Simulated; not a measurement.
# HfSi2N4 monolayer in a perpendicular field

Wanted: the out-of-plane response of the HfSi2N4 monolayer. A positive field points along +c.

Calculated with an electronic-structure code; plane-wave DFT, PBE-D3(BJ), built-in PAW, in the first sound run; inputs show where later runs differ.

## Step 1: The starting structure

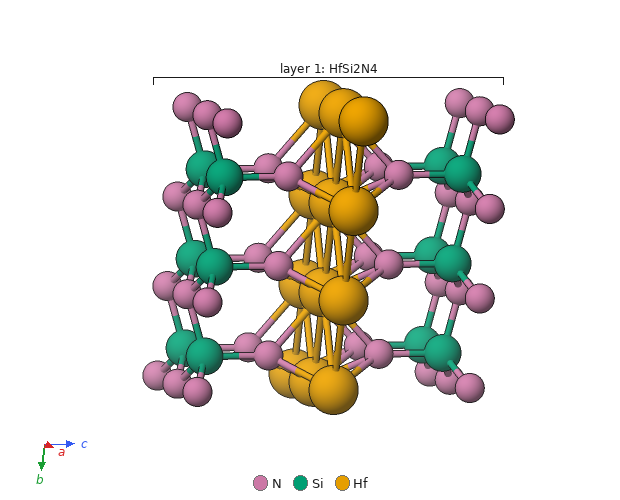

The starting structure, seen from the side, with the c axis across the page (nitrogen pink, silicon teal, hafnium orange). 2×3×1 cells are drawn. Bonds to atoms that aren't drawn are left out. Some periodic images of atoms are drawn too.

The cell holds 7 atoms: 4 N, 2 Si and 1 Hf. Cell: a = 2.920 Å, b = 2.920 Å, c = 45.964 Å, α = 90.0°, β = 90.0°, γ = 120.0°. Vacuum lies along c.

Coordinates:

```xyz
7
Lattice="2.9200 0.0000 0.0000 -1.4600 2.5288 0.0000 0.0000 0.0000 45.9642" Properties=species:S:1:pos:R:3
N     0.0000    0.0000   19.2500
Si    0.0000    1.6859   19.7194
N     0.0000    1.6859   21.4694
Hf    0.0000    0.0000   22.9821
N     0.0000    1.6859   24.4947
Si    0.0000    1.6859   26.2447
N     0.0000    0.0000   26.7142
```

## Step 2: Relaxing the slab

The starting cell is a guess, so the in-plane lattice and the atoms are relaxed first, with the slab cut off from its images along the normal.

input.yaml reads:

```yaml
crystal:
  lattice:
    - [2.92, 0.0, 0.0]
    - [-1.46, 2.5287941791, 0.0]
    - [0.0, 0.0, 45.9641524286]
  atoms:
    - { symbol: "N", position: [0.0, 0.0, 0.4188046332] }
    - { symbol: Si, position: [0.3333333333, 0.6666666667, 0.4290176418] }
    - { symbol: "N", position: [0.3333333333, 0.6666666667, 0.4670907903] }
    - { symbol: Hf, position: [0.0, 0.0, 0.5] }
    - { symbol: "N", position: [0.3333333333, 0.6666666667, 0.5329092097] }
    - { symbol: Si, position: [0.3333333333, 0.6666666667, 0.5709823582] }
    - { symbol: "N", position: [0.0, 0.0, 0.5811953668] }
  periodic: [true, true, false]
kpoints:
  mp_grid: { grid: [12, 12, 1] }
hamiltonian:
  xc: pbe
  dispersion: d3bj
scf:
  occupations: { method: fermi_dirac, width: 0.05 }
  convergence: { dr2_threshold: 1.0e-09 }
relax:
  f_tol: 0.004
  max_steps: 90
  cell: {}
output:
  write_potential: true
  write_density: true
  volumetric_format: npy
```

Command:

```bash
$ dft run input.yaml --threads 2 --pin off --max-ram 3072MiB --backend cpu --events-out ev --progress --plain --runs-dir out
```

Numbers of over 12 decimals in the logs are rounded to 6 here.

Log:

```text
Warning: relax.cell: scf.convergence.dr2_threshold = 1e-9 eV is looser than the 2.2951074002e-10 eV advised for a relaxation that steers and ends on the stress (1e-10 eV for each atom of the cell: 7, times the square of relax.cell.stress_2d_tol = 0.05 N/m over 17.5 Å (the atoms' height at the walk's start and 5 Å past either face), 2.863e-2 GPa, over a crystal's default 0.05). What an SCF threshold leaves in a stress goes as its square root, and in the free energy as the threshold itself, and one threshold admits the most on a small cell: [figures from the program's tests cut] Set scf.convergence.dr2_threshold to 2.2951074002e-10 eV or tighter. [rest of the remark cut]
Engine: dft, aarch64-unknown-linux-gnu
Pseudopotentials: kind: paw
Pseudopotential: N, paw, valence charge 5, recommended cutoff 420 eV (normal), N.paw
Pseudopotential: Si, paw, valence charge 4, recommended cutoff 420 eV (normal), Si.paw
Pseudopotential: Hf, paw, valence charge 26, recommended cutoff 420 eV (normal), Hf.paw
Functional definition: PBE
  parameter kappa = 0.804
  parameter beta = 0.066725
  exchange = pbe_x(kappa = kappa, mu = beta*pi^2/3)
  correlation = pbe_c(beta = beta)
Crystal: 7 atoms, lattice volume = 339.403 Å³
Basis set: ecut = 420 eV, 6573 PW (Γ), exchange–correlation on 40×40×640 points (8 copies of the dense FFT grid, shifted against one another)
Bands: 34, of which v1, the nominal top of the filled ones, is band 27 counted from 1 (26 counted from 0)
Symmetry: 12 space group operations
Space group: P-6m2 (ITA 187), of the structure as read, at distance tolerance 7.0e-5 Å
k-points: 19 of 144 (time reversal used)
Non-local potential: N, projectors of the file, l = 0: 2, l = 1: 2, l = 2: 1
Non-local potential: Si, projectors of the file, l = 0: 2, l = 1: 2, l = 2: 2
Non-local potential: Hf, projectors of the file, l = 0: 3, l = 1: 2, l = 2: 2, l = 3: 3
PAW form: soft (Blöchl's): semilocal exchange-correlation on the pseudo side does not see the compensation charge
PAW one-centre angular grid: N, 110 points (default); XC on 64 Gauss nodes
PAW one-centre angular grid: Si, 110 points (default); XC on 64 Gauss nodes
PAW one-centre angular grid: Hf, 590 points (default); XC on 64 Gauss nodes
Initial density: superposition of atomic densities (neutral atoms: chi_scale 0, normalization atom), corrected by the library's trained network
Initial wavefunctions: pseudopotential atomic-orbital guess
Functional: x = pbe(κ = 0.804, μ = 0.219515), c = pbe(β = 0.066725)
SCF iter   1: F=—  HF=-18536.021564 eV  |F-HF|=—  |Δ(HF+E_count)|=         —  Δρ=5.53e-3  dr2=1.75e-1  ethr=1.77e-3  ⟨swp⟩=13.6  Hψ=5264  notcnv=0  defer=17
preconditioner: auto → LDOS  [insulator: Δε(μ)=0.238 eV  Ē_g=13.061 eV  σ=0.050 eV  W_gap=0.83  n_scr=28 (ndim 8)  ℏωp=13.7 eV  f_vac=0.763  D(μ)=0.17/eV (n_scr^D=4)  ε∞_Penn≈2.1  β→1.0]
SCF iter   2: F=—  HF=-18536.032778 eV  |F-HF|=—  |Δ(HF+E_count)|=   1.12e-2  Δρ=5.94e-3  dr2=2.65e-1  ethr=3.25e-4  ⟨swp⟩=5.0  Hψ=1746  notcnv=0  defer=30
SCF iter   3: F=—  HF=-18536.001306 eV  |F-HF|=—  |Δ(HF+E_count)|=   3.15e-2  Δρ=1.03e-3  dr2=7.51e-3  ethr=3.25e-4  ⟨swp⟩=3.9  Hψ=1170  notcnv=0  defer=31
SCF iter   4: F=—  HF=-18536.001983 eV  |F-HF|=—  |Δ(HF+E_count)|=   6.77e-4  Δρ=4.47e-4  dr2=7.64e-4  ethr=1.39e-5  ⟨swp⟩=3.5  Hψ=1634  notcnv=0  defer=30
SCF iter   5: F=—  HF=-18536.001809 eV  |F-HF|=—  |Δ(HF+E_count)|=   1.75e-4  Δρ=1.63e-4  dr2=8.02e-5  ethr=1.42e-6  ⟨swp⟩=3.3  Hψ=1514  notcnv=0  defer=30
SCF iter   6: F=—  HF=-18536.001710 eV  |F-HF|=—  |Δ(HF+E_count)|=   9.84e-5  Δρ=7.32e-5  dr2=3.08e-5  ethr=1.49e-7  ⟨swp⟩=3.6  Hψ=1567  notcnv=0  defer=30
SCF iter   7: F=—  HF=-18536.001699 eV  |F-HF|=—  |Δ(HF+E_count)|=   1.09e-5  Δρ=2.16e-5  dr2=1.68e-6  ethr=5.70e-8  ⟨swp⟩=3.4  Hψ=1420  notcnv=0  defer=30
SCF iter   8: F=—  HF=-18536.001757 eV  |F-HF|=—  |Δ(HF+E_count)|=   5.74e-5  Δρ=5.78e-6  dr2=6.88e-8  ethr=3.12e-9  ⟨swp⟩=3.8  Hψ=1605  notcnv=0  defer=30
SCF iter   9: F=—  HF=-18536.001757 eV  |F-HF|=—  |Δ(HF+E_count)|=   9.50e-8  Δρ=3.10e-6  dr2=1.82e-8  ethr=1.27e-10  ⟨swp⟩=3.6  Hψ=1669  notcnv=0  defer=30
SCF iter  10: F=—  HF=-18536.001757 eV  |F-HF|=—  |Δ(HF+E_count)|=   7.89e-8  Δρ=8.38e-7  dr2=1.09e-9  ethr=3.36e-11  ⟨swp⟩=3.3  Hψ=1395  notcnv=0  defer=30
SCF iter  11: F=-18536.001757 eV  HF=-18536.001757 eV  |F-HF|=2.62e-10  |Δ(HF+E_count)|=   1.44e-8  Δρ=2.34e-7  dr2=2.34e-10  ethr=1.85e-12  ⟨swp⟩=13.7  Hψ=6162  notcnv=0
SCF 1 converged in 11 iterations: F = -18536.001757 eV  dr2 = 2.34e-10
  greatest PAW one-centre occupation: 0.999 electrons in one spin orbital (limit 2), on the Hf atom at site 3 (counted from 0), in its partial waves of l = 0
relax step   1: F+E_penalty+E_count = -18536.00175680 eV  Δ(F+E_penalty+E_count) = +0.000e0 eV  max|allowed force component| = 3.976e0 eV/Å  Δτ_max = 0.0000 Å  P = +16.063 N/m  Ω = 339.403 Å³  fix = [c, alpha, beta]  reactions: c +0.000 N/m  (11 SCF iters, accepted)
Crystal: 7 atoms, lattice volume = 346.804 Å³
Basis set: ecut = 420 eV, 6657 PW (Γ), exchange–correlation on 40×40×640 points (8 copies of the dense FFT grid, shifted against one another)
Initial density: handed on by an earlier stage of this run
Initial wavefunctions: those handed on with the density
iter 1 solved again at ethr=2.42e-3 eV; its pass at ethr=3.10e-3 eV (dr2=1.30e0 eV) is discarded
SCF iter   1: F=—  HF=-18537.636517 eV  |F-HF|=—  |Δ(HF+E_count)|=         —  Δρ=1.69e-2  dr2=1.32e0  ethr=2.42e-3  ⟨swp⟩=2.4  Hψ=5215  notcnv=0  defer=1
preconditioner: auto → Resta (q_TF=auto, 2.001 Å⁻¹)  ε∞=2.0  [insulator: Δε(μ)=1.098 eV  Ē_g=13.458 eV  σ=0.050 eV  W_gap=1.00  n_scr=28 (ndim 8)  ℏωp=13.5 eV  f_vac=0.775  D(μ)=0.00/eV (n_scr^D=0)  ε∞_Penn≈2.0  vacuum switching on, ρ_ref=1.3e-2 e/Å³]
SCF iter   2: F=—  HF=-18537.384232 eV  |F-HF|=—  |Δ(HF+E_count)|=   2.52e-1  Δρ=7.06e-3  dr2=2.79e-1  ethr=2.42e-3  ⟨swp⟩=5.9  Hψ=2033  notcnv=0  defer=21
SCF iter   3: F=—  HF=-18537.341880 eV  |F-HF|=—  |Δ(HF+E_count)|=   4.24e-2  Δρ=4.53e-3  dr2=5.53e-2  ethr=5.17e-4  ⟨swp⟩=5.6  Hψ=1659  notcnv=0  defer=35
SCF iter   4: F=—  HF=-18537.338419 eV  |F-HF|=—  |Δ(HF+E_count)|=   3.46e-3  Δρ=2.20e-3  dr2=1.11e-2  ethr=1.02e-4  ⟨swp⟩=3.3  Hψ=1584  notcnv=0  defer=35
SCF iter   5: F=—  HF=-18537.337455 eV  |F-HF|=—  |Δ(HF+E_count)|=   9.64e-4  Δρ=6.37e-4  dr2=8.47e-4  ethr=2.06e-5  ⟨swp⟩=3.0  Hψ=1330  notcnv=0  defer=35
SCF iter   6: F=—  HF=-18537.337577 eV  |F-HF|=—  |Δ(HF+E_count)|=   1.22e-4  Δρ=1.89e-4  dr2=9.65e-5  ethr=1.57e-6  ⟨swp⟩=3.7  Hψ=1499  notcnv=0  defer=35
[...]
relax step   5: F+E_penalty+E_count = -18537.56260615 eV  Δ(F+E_penalty+E_count) = -1.990e-3 eV  max|allowed force component| = 3.249e-2 eV/Å  Δτ_max = 0.0051 Å  P = +0.031 N/m  Ω = 362.451 Å³  energy of the carried Pulay correction = -1.504e-2 eV  fix = [c, alpha, beta]  reactions: c +0.000 N/m  (8 SCF iters, accepted)
[...]
relax step   6: F+E_penalty+E_count = -18537.56263492 eV  Δ(F+E_penalty+E_count) = -2.877e-5 eV  max|allowed force component| = 8.256e-4 eV/Å  Δτ_max = 0.0012 Å  P = +0.002 N/m  Ω = 362.471 Å³  energy of the carried Pulay correction = -1.505e-2 eV  fix = [c, alpha, beta]  reactions: c +0.000 N/m  (6 SCF iters, accepted)
[...]
relax step   7: F+E_penalty+E_count = -18537.58632930 eV  Δ(F+E_penalty+E_count) = -2.369e-2 eV  max|allowed force component| = 9.920e-4 eV/Å  Δτ_max = 0.0000 Å  P = +0.573 N/m  Ω = 362.471 Å³  fix = [c, alpha, beta]  reactions: c +0.000 N/m  stress off target by 5.73e-1 N/m on what of the cell is left free  SCF on the basis re-selected at this cell (its energy is not comparable with the rows above)  (7 SCF iters)
[...]
relax step   8: F+E_penalty+E_count = -18537.58614695 eV  Δ(F+E_penalty+E_count) = +1.824e-4 eV  max|allowed force component| = 3.043e-3 eV/Å  Δτ_max = 0.0018 Å  P = +0.042 N/m  Ω = 363.139 Å³  energy of the carried Pulay correction = -4.574e-4 eV  fix = [c, alpha, beta]  reactions: c +0.000 N/m  (7 SCF iters, accepted)
iter 1 solved again at ethr=1.82e-7 eV; its pass at ethr=3.10e-3 eV (dr2=9.85e-5 eV) is discarded
SCF iter   1: F=—  HF=-18537.586386 eV  |F-HF|=—  |Δ(HF+E_count)|=         —  Δρ=6.13e-6  dr2=2.95e-8  ethr=1.82e-7  ⟨swp⟩=6.5  Hψ=8891  notcnv=0
eigensolver tolerance schedule: the retry pair's looser diagonalisation over-reported the residual by 3343.85 of it (diagonalisation noise at 0.25 of the residual, at the tolerance the schedule requests for it); recorded, not acted on — ethr = c·dr2/N_el stays at c = 1.0e-1
preconditioner: auto → Resta (q_TF=auto, 1.986 Å⁻¹)  ε∞=2.0  [insulator: Δε(μ)=1.580 eV  Ē_g=13.259 eV  σ=0.050 eV  W_gap=1.00  n_scr=28 (ndim 8)  ℏωp=13.2 eV  f_vac=0.775  D(μ)=0.00/eV (n_scr^D=0)  ε∞_Penn≈2.0  vacuum switching on, ρ_ref=1.3e-2 e/Å³]
SCF iter   2: F=—  HF=-18537.586559 eV  |F-HF|=—  |Δ(HF+E_count)|=   1.73e-4  Δρ=3.08e-6  dr2=1.34e-8  ethr=5.46e-11  ⟨swp⟩=6.4  Hψ=2817  notcnv=0
SCF iter   3: F=—  HF=-18537.586562 eV  |F-HF|=—  |Δ(HF+E_count)|=   3.09e-6  Δρ=1.77e-6  dr2=2.58e-9  ethr=2.48e-11  ⟨swp⟩=3.2  Hψ=1058  notcnv=0
iter 4 met the thresholds in force, and the SCF goes on: an eigenvalue changes by 1.85 meV, over its tolerance of 1.20 meV (output.eigenvalues, Limitations)
SCF iter   4: F=-18537.586565 eV  HF=-18537.586565 eV  |F-HF|=8.56e-7  |Δ(HF+E_count)|=   2.13e-6  Δρ=7.53e-7  dr2=7.36e-10  ethr=1.85e-12  ⟨swp⟩=22.9  Hψ=6987  notcnv=0
SCF iter   5: F=-18537.586565 eV  HF=-18537.586565 eV  |F-HF|=1.77e-8  |Δ(HF+E_count)|=   8.40e-7  Δρ=9.14e-8  dr2=2.59e-11  ethr=1.36e-12  ⟨swp⟩=13.2  Hψ=5695  notcnv=0
SCF 9 converged in 5 iterations: F = -18537.586565 eV  dr2 = 2.59e-11
relax step   9: F+E_penalty+E_count = -18537.58656537 eV  Δ(F+E_penalty+E_count) = -4.184e-4 eV  max|allowed force component| = 3.061e-3 eV/Å  Δτ_max = 0.0000 Å  P = +0.046 N/m  Ω = 363.139 Å³  fix = [c, alpha, beta]  reactions: c +0.000 N/m  stress off target by 4.62e-2 N/m on what of the cell is left free  SCF on the basis re-selected at this cell (its energy is not comparable with the rows above)  (5 SCF iters)
basis re-selected at this cell: Δ(F+E_penalty+E_count) = -4.184e-4 eV, ΔP = +0.004 N/m vs the last step (what re-selecting the basis moved, of the pressure what is left beyond the Pulay correction that the steps carried, after the strain that the cell walked since its last selection, with what the two solves' SCF thresholds leave and, on support functions, any second-order correction that the steps lacked; it is no m [...]
WARN: The output density's exchange-correlation potential varies sharply where the density is thin. Do not read a vacuum level from v_tot or v_xc, or from such a field of the output density. On a cell that repeats whose density bears no net charge and no dipole along the vacuum's axis use v_es (v_loc + v_h of the components); under efield.dipole_correction with no amplitude use v_es + v_field, which holds any externa [...]
SCF converged after 5 iterations
an eigenvalue changed by more than its tolerance at an iteration that met the thresholds in force, so the SCF went on 1 time: the last check found none over its tolerance
Free energy (F): -18537.586565 eV
Harris-Foulkes:  -18537.586565 eV  (|F-HF|=1.77e-8)
Internal energy: -18537.586565 eV  (E = F + TS)
E sigma→0 (E₀):  -18537.586565 eV
Entropy (-TS):   -0.000000 eV (-0.000 meV/atom)
Fermi energy:    -5.575570 eV
--- Per-component energies (eV) ---
  E_band       = -992.024001
  E_kinetic    = 1047.315668
  E_local      = -314396.311764  (includes V_loc(G=0)·N_el)
  E_nonlocal   = -1013.290542
  E_hartree    = 156353.542168
  E_xc         = -656.422464
  E_vxc        = -672.889985  (∫ρ·V_xc dr)
  E_paw        = -8465.194656  (= ΣΔE_a)
  E_vpaw       = 1336.068455  (= ΣTr[D̂ρ^β])
  E_aug_tail   = 0.000399  (compensation charges beyond the density's cutoff)
  E_ewald      = 148594.420175
  E_disp       = -1.645550  (pairwise vdW)
  E_smearing   = -0.000000  (= −TS)
  E_closure    = 0.000000  (closes the sum)
  Σ components = -18537.586565   (vs F -18537.586565, Δ=0.00e0)
--- Forces (eV/Å), atoms counted from 1 ---
  atom   1  N      0.00000000     0.00000000    -0.00159684
  atom   2  Si     0.00000000    -0.00000000    -0.00178856
  atom   3  N     -0.00000000     0.00000000     0.00306123
  atom   4  Hf     0.00000000     0.00000000    -0.00000000
  atom   5  N      0.00000000     0.00000000    -0.00306123
  atom   6  Si     0.00000000    -0.00000000     0.00178856
  atom   7  N      0.00000000     0.00000000     0.00159684
  max |Σ_I F_I| component: 3.70e-17 eV/Å
--- 2D stress c σ (N/m, compression-positive) ---
        0.046178       0.000000       0.000000
        0.000000       0.046178       0.000000
        0.000000       0.000000       0.000000
  P = ½ c Tr σ = 0.0462 N/m
--- Band table (eV; the first three rows and the last of 19) ---
  k-point 0: bands = [... 23 lower, -8.4226, -7.3003, -7.1374, -7.1374, -3.7681, -2.1526, -1.7944, -0.8233, ... 3 higher]
  k-point 1: bands = [... 23 lower, -8.3070, -7.3796, -7.2539, -7.0982, -3.6811, -2.0270, -1.8983, -0.7535, ... 3 higher]
  k-point 2: bands = [... 23 lower, -7.9968, -7.6437, -7.5517, -7.1296, -3.9883, -1.8951, -1.5127, -0.5409, ... 3 higher]
  k-point 18: bands = [... 23 lower, -9.0731, -8.9300, -7.1284, -6.3156, -4.0299, -0.8768, -0.6691, 0.3588, ... 3 higher]
  the weakly bound empty levels are not read free of the cell's end (no_gap_told)
--- Relaxed structure (7 steps of the walk, 7 accepted, 2 SCFs on fresh bases) ---
  F+E_penalty+E_count = -18537.58656537 eV   max|allowed force component| = 3.061e-3 eV/Å   (the final SCF, on the basis selected at the relaxed cell)
  cell:  # Å, volume = 363.1391 Å³
    - [3.020380, 0.0, 0.0]
    - [-1.510190, 2.615726, 0.0]
    - [0.0, 0.0, 45.9641524286]
  atoms:
    - { symbol: N, position: [1.0573552618555e-17, -5.1357255561990615e-17, 0.424494] }
    - { symbol: Si, position: [0.333333, 0.666667, 0.434941] }
    - { symbol: N, position: [0.333333, 0.666667, 0.472765] }
    - { symbol: Hf, position: [1.0573552618555e-17, -5.1357255561990615e-17, 0.500000] }
    - { symbol: N, position: [0.333333, 0.666667, 0.527235] }
    - { symbol: Si, position: [0.333333, 0.666667, 0.565059] }
    - { symbol: N, position: [1.0573552618555e-17, -5.1357255561990615e-17, 0.575506] }
```

Elapsed: 1.9 min, on 2 threads of Arm Neoverse V2, shared host; peak memory 0.65 GiB.

Relaxation path:

```csv
step,energy less that of the first step (eV),largest force component (eV/Å),volume (Å³)
1,0.0000,3.9761,339.40
2,-1.3357,0.8767,346.80
3,-1.5406,0.8484,360.60
4,-1.5589,0.2543,362.47
5,-1.5608,0.0325,362.45
6,-1.5609,0.0008,362.47
7*,-1.5846,0.0010,362.47
8,-1.5844,0.0030,363.14
9*,-1.5848,0.0031,363.14
```

Relaxation steps marked * repeat the geometry before them on a plane-wave basis chosen anew for their cell, so energy and pressure can jump there.

The run keeps the 12 symmetry operations that it works with, so distortions that break them were not tested.

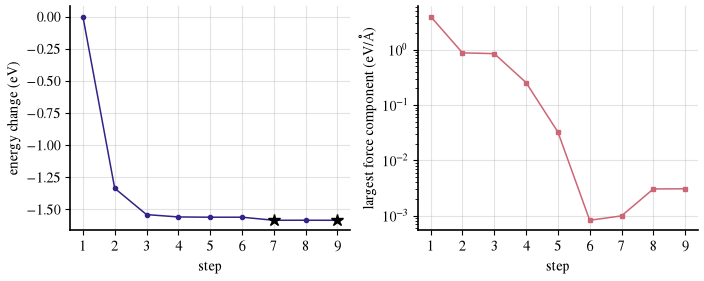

Energy and largest force along the relaxation. Stars mark steps on a basis chosen anew.

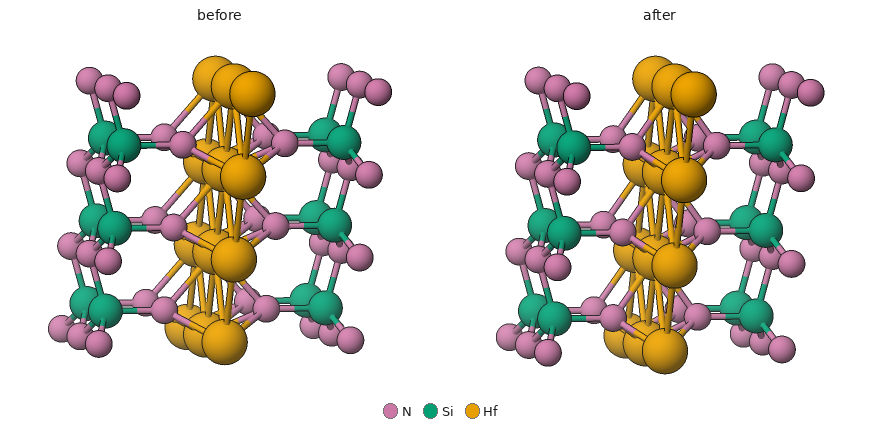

The structure before and after the relaxation, drawn at the same scale. Bonds to atoms that aren't drawn are left out.

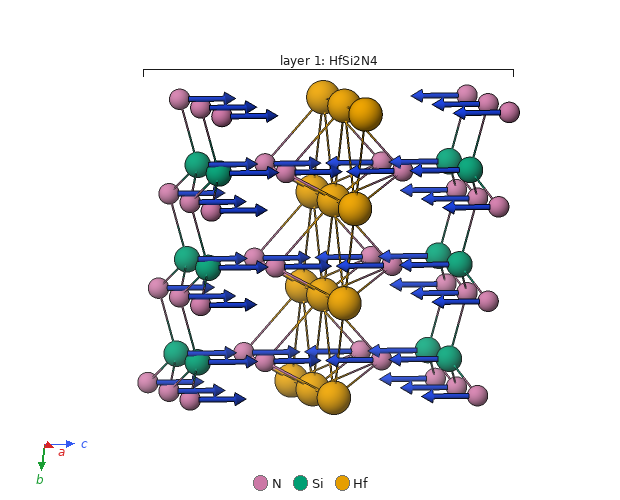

Displacements in the relaxation, exaggerated, measured against the changing cell; the longest in the cell stands for 0.27 Å. Bonds to atoms that aren't drawn are left out. 2×3×1 cells are drawn. Some periodic images of atoms are drawn too.

```csv
cell as run,before,after,change
a (Å),2.920,3.020,+3.4 %
b (Å),2.920,3.020,+3.4 %
```

The atoms that moved most (Å, along periodic axes as changes of fractional coordinates times the final cell, across vacuum about the mean position):

```csv
atom,dx,dy,dz,length
Si6,0.000,0.000,-0.272,0.272
Si2,0.000,0.000,0.272,0.272
N7,0.000,0.000,-0.262,0.262
N1,0.000,0.000,0.262,0.262
N5,0.000,0.000,-0.261,0.261
N3,0.000,0.000,0.261,0.261
```

Final coordinates:

```xyz
7
Lattice="3.0204 0.0000 0.0000 -1.5102 2.6157 0.0000 0.0000 0.0000 45.9642" Properties=species:S:1:pos:R:3
N     0.0000    0.0000   19.5115
Si    0.0000    1.7438   19.9917
N     0.0000    1.7438   21.7302
Hf    0.0000    0.0000   22.9821
N     0.0000    1.7438   24.2339
Si    0.0000    1.7438   25.9725
N     0.0000    0.0000   26.4526
```

The lattice constant a goes from 2.920 to 3.020 Å.

[end of part 1 of 3]

[Logs are printed without paths, hosts, clocks, repeated set-up lines and the standing remarks that a program may print on its own settings, such as how far it seeks lower states.]

[Hosts, paths, dates, database ids (printed as entryN), source tags and the programs' standing remarks are cut or masked in the printed files.]

[Maps of the electrostatic potential energy from the program leave out the sawtooth potential of an applied field or a dipole correction, so their vacuum need not be flat; planar profiles and work functions include it.]
